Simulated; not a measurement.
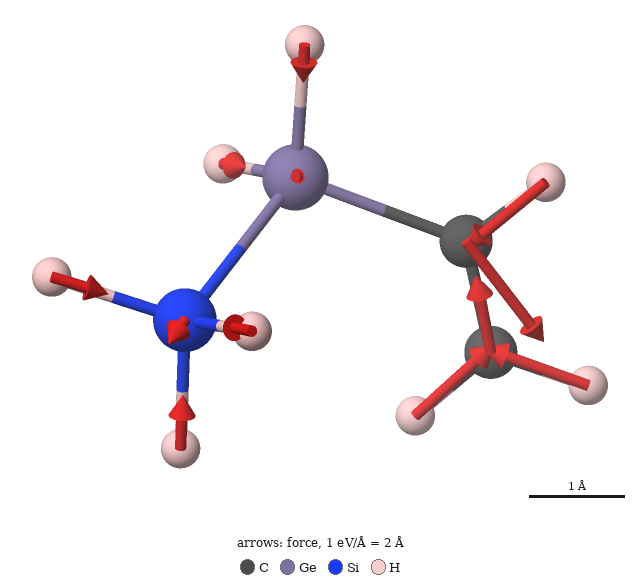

Starting geometry of C2H8GeSi with the computed forces as red arrows. A ball-and-stick model, seen at a tilt.

The start comes from PBE-D4/def2-SVP.

All numbers below come from RKS PBE0-D4/def2-TZVP.

The input:
```yaml
crystal:
  periodic: [false, false, false]
  atoms:
    - {symbol: C, position_ang: [-1.397956, 1.632894, -0.122496]}
    - {symbol: C, position_ang: [-0.434944, 1.286077, 0.751263]}
    - {symbol: Ge, position_ang: [0.193779, -0.554175, 1.008162]}
    - {symbol: Si, position_ang: [1.111839, -1.380009, -1.044376]}
    - {symbol: H, position_ang: [-1.912590, 0.891442, -0.759228]}
    - {symbol: H, position_ang: [-1.724466, 2.680891, -0.243179]}
    - {symbol: H, position_ang: [0.046117, 2.076382, 1.355528]}
    - {symbol: H, position_ang: [-0.986241, -1.462952, 1.456179]}
    - {symbol: H, position_ang: [1.265976, -0.569783, 2.132124]}
    - {symbol: H, position_ang: [2.279754, -0.530147, -1.468544]}
    - {symbol: H, position_ang: [0.062167, -1.318626, -2.122937]}
    - {symbol: H, position_ang: [1.573665, -2.807193, -0.908398]}
basis:
  gaussian: {orbitals: def2-TZVP}
hamiltonian: {xc: pbe0, dispersion: d4}
relax: {f_tol: 0.005, max_steps: 150}
```

Launched with:
```bash
dft run in.yaml --threads 4 --pin off --events-out ev --progress --plain --max-ram 10444MiB
```

**What follows when this structure is relaxed?**

It isn't relaxed: the largest force vector, on C2, is 0.73 eV/Å. The final displacements have little in common with the starting forces (cosine between the two patterns 0.23). H5 moves most after the best rigid fit: 1.21 Å. Largest moves by element: H 1.21 Å, C 0.45 Å, Ge 0.24 Å, Si 0.23 Å. Among the contacts that change: C2–Ge3 1.962 → 1.941 Å, C1–C2 1.346 → 1.328 Å, C1–H5 1.105 → 1.086 Å, Si4–H10 1.505 → 1.488 Å. Among other motions, groups turn about C2–Ge3 by about 50°. Over 21 accepted moves (22 points after the start) the energy falls by 1.76 kcal/mol. The largest force component goes from 0.57 to 0.0044 eV/Å. The line search rejected the trial step at point 20 of the run, counted from 0.

Run time: the PBE0-D4/def2-TZVP relaxation behind this (12 atoms in its input) took 77 s (wall time) on 4 threads of Intel Xeon Platinum 8259CL. The host was shared with other jobs. The program was a development build.
